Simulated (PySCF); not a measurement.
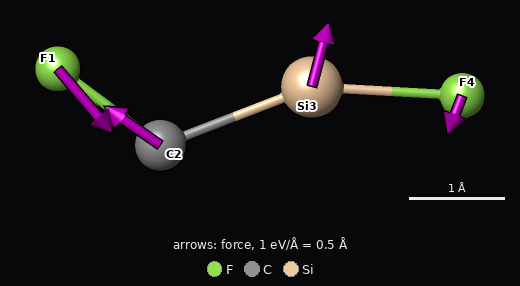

Starting geometry of SiCF2 with the computed forces as purple arrows. A ball-and-stick model, seen face on.

All numbers below come from RKS PBE0-D4/def2-TZVP, density fitting in PySCF. 

Is this structure relaxed? If not, where do the atoms go?

Answer. It isn't relaxed: the largest force vector, on F1, is 1.82 eV/Å. The final displacements follow the starting forces only in part (cosine between the two patterns 0.68). Si3 moves most after the best rigid fit: 0.51 Å. By element the largest moves are Si 0.51 Å, F 0.49 Å, C 0.34 Å. Near-neighbour distances that change, for instance: F1–C2 1.354 → 1.272 Å, C2–Si3 1.721 → 1.728 Å. Bond angles that change, for instance: C2–Si3–F4 155.9° → 112.6°, F1–C2–Si3 122.6° → 145.3°. The energy falls by 81.7 kJ/mol in 13 geometry steps.

Run time: the PBE0-D4/def2-TZVP relaxation behind this (4 atoms in its input) took 2 min (wall time) on 2 threads of Arm Neoverse V1. The host was shared, so the time is rough.
